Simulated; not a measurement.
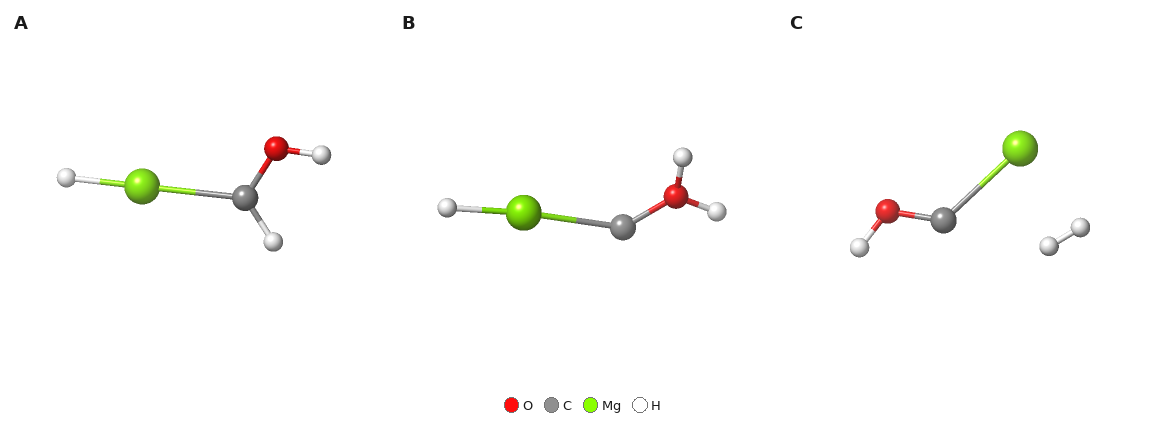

3 stationary structures of one formula. The species has charge +1 and is a spin singlet. Geometries: PBE-D4/def2-SVP. Electronic energies: PBE-D4/def2-SVP, without zero-point energy. No frequency run is at hand to confirm each as a minimum.

Which structure is the most stable?

A is lowest (Cs); C lies 1.618 eV above it (Cs), B lies 3.996 eV above it (Cs).

Timing: 3 timed runs behind this (inputs of 6 atoms) took 8.5 to 52 s of wall time each, on 2 threads of Intel Xeon Platinum 8259CL. The hosts were shared with other jobs. The program was a development build.
